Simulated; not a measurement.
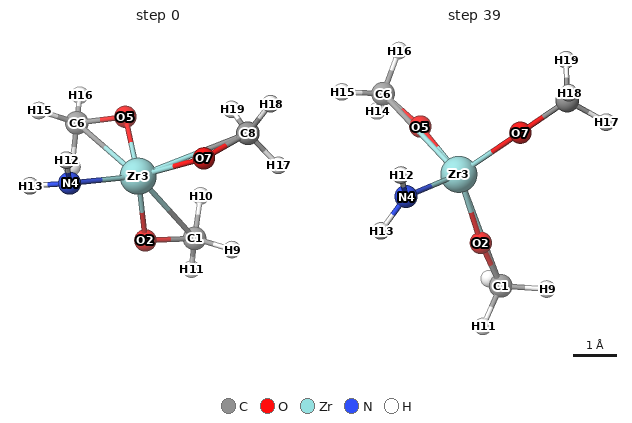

The structure of C₃H₁₁NO₃Zr before (left) and after (right) a relaxation, at one scale.

Style: ball-and-stick. Shown from a free direction.

The start comes from GFN2-xTB.

Level of theory: RKS PBE0-D4/def2-TZVP. Settings: force threshold 0.005 eV/Å; at most 150 steps.

> Describe what moved and what it gained.

H10 moves most after the best rigid fit: 2.20 Å. Largest moves by element: H 2.20 Å, C 1.16 Å, O 0.83 Å, N 0.58 Å, Zr 0.36 Å. Among the contacts that change: C1–Zr3 2.754 → 3.301 Å, Zr3–C6 2.797 → 3.298 Å, Zr3–C8 2.811 → 3.301 Å, O2–Zr3 1.905 → 1.927 Å. Among the angles between lasting bonds that change: C1–O2–Zr3 112.0° → 169.8°, Zr3–O7–C8 116.0° → 169.9°, Zr3–O5–C6 114.7° → 167.7°. The energy falls by 21.0 kcal/mol in 36 accepted moves (39 points after the start). Largest force component: 1.4 eV/Å at the start, 0.0019 eV/Å at the end. The line search rejected the trial steps at points 27, 30, 32 of the run, counted from 0. The forces were under the threshold at step 23 (counted from 0), but the run went on from there.

Timing: the PBE0-D4/def2-TZVP relaxation behind this (19 atoms in its input) needed 2 min of wall time on one NVIDIA H100 GPU, with 4 threads of AMD EPYC 7R13. The host and GPU were shared, so the time is rough. The program was a development build.
